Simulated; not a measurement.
AlH$_{6}$O$_{3}$P (SMILES [OH][Al-]([OH])([OH])[PH3+])

The calculation's input:

```
crystal:
  periodic: [false, false, false]
  atoms:
    - {symbol: O, position_ang: [-1.745027, 0.416979, 0.955309]}
    - {symbol: Al, position_ang: [-0.289598, -0.453536, 0.721180]}
    - {symbol: O, position_ang: [1.028734, -0.118439, 1.760807]}
    - {symbol: O, position_ang: [-0.381540, -2.006233, 0.005958]}
    - {symbol: P, position_ang: [0.547495, 0.816876, -1.317775]}
    - {symbol: H, position_ang: [-1.842602, 1.016991, 1.692428]}
    - {symbol: H, position_ang: [1.656692, -0.801216, 1.989630]}
    - {symbol: H, position_ang: [-1.227473, -2.406044, -0.187646]}
    - {symbol: H, position_ang: [0.849478, 2.188111, -1.193089]}
    - {symbol: H, position_ang: [1.740008, 0.399620, -1.942864]}
    - {symbol: H, position_ang: [-0.270667, 0.889792, -2.463340]}
basis:
  gaussian: {orbitals: def2-TZVPP}
hamiltonian: {xc: pbe0, dispersion: d4}
output: {orbitals: {seedname: orbitals}}
```

Launched as:

```sh
dft run in.yaml --threads 4 --pin off --events-out ev --progress --plain --max-ram 10444MiB
```

Geometry: PBE0-D4/def2-TZVP.

These are results of RKS PBE0-D4/def2-TZVPP, not measurements.

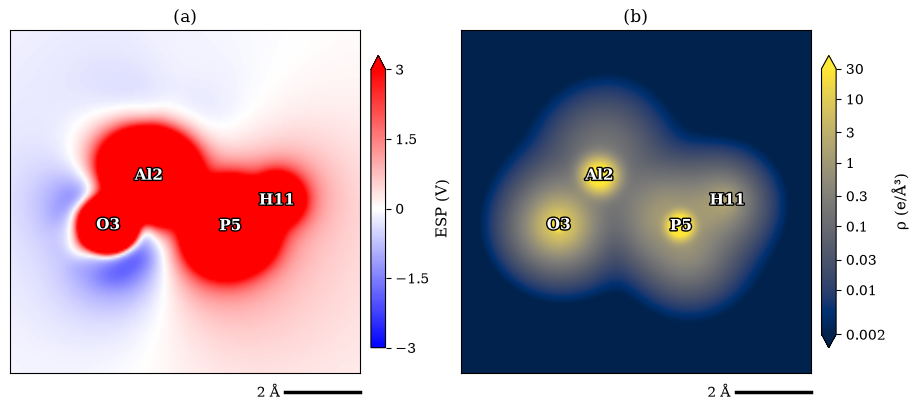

Figure 1. (a) electrostatic potential; (b) electron density on the plane of atoms O3, Al2 and P5.

### What does the map show?

- The section cuts through Al, O, P and H sites.
- Al–O (1.71 Å): ρ is about 0.89 e/Å³ halfway.
- Al–P (2.54 Å): ρ is about 0.38 e/Å³ halfway, with its minimum of 0.24 e/Å³ about 0.9 Å from Al.
- P–H (1.41 Å): the density is about 1.1 e/Å³ at the midpoint.
- In this plane, outside the dense part of the molecule, the potential is most negative (−1.8 V) near O3.

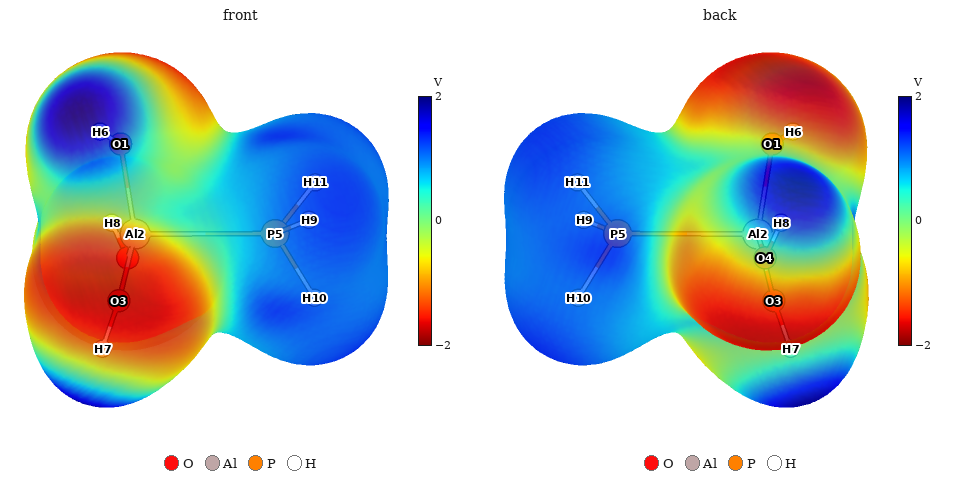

Figure 2. The molecular electrostatic potential painted on the density surface at 0.002 e/bohr³, seen from the front and from behind; the colour scale runs from red (negative) to blue (positive).

### Which sites attract a positive test charge, and which a negative one?

A positive charge is drawn to the negative regions and a negative charge to the positive ones. The most negative region (about −1.8 V, or −42 kcal/mol for a unit charge) lies over O1, O3 and O4, the most positive (about +1.9 V, or +44 kcal/mol for a unit charge) over H6, H7 and H8.

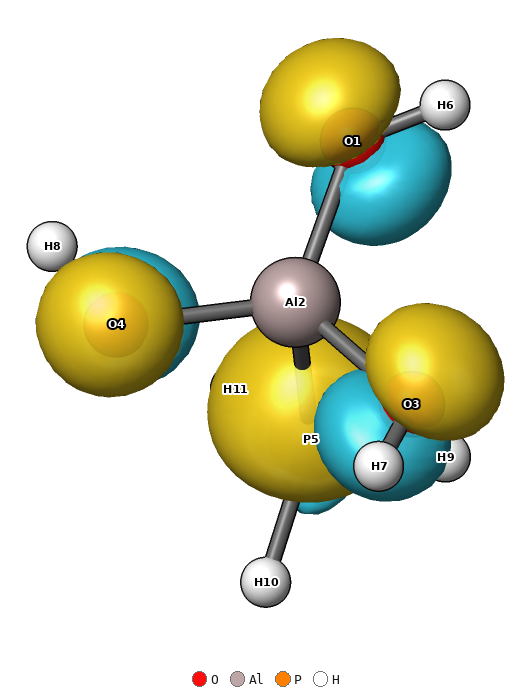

Figure 3. The HOMO at ±0.15 Å⁻³ᐟ² (yellow and cyan are the two phases), seen at an oblique angle.

### Describe this orbital and give its energy.

Its weight (Hirshfeld) is mainly on O1 (about 20 %), O3 (about 20 %), O4 (about 20 %) and P5 (about 20 %); largely a combination of lone pairs on O1, O3, O4 and P5. Its energy is −7.96 eV.

A run of the PBE0-D4/def2-TZVPP single point behind this (11 atoms in its input) took 3.1 s of wall time on 4 threads of Arm Neoverse V1. The host was shared, so the time is rough. The program was a development build.
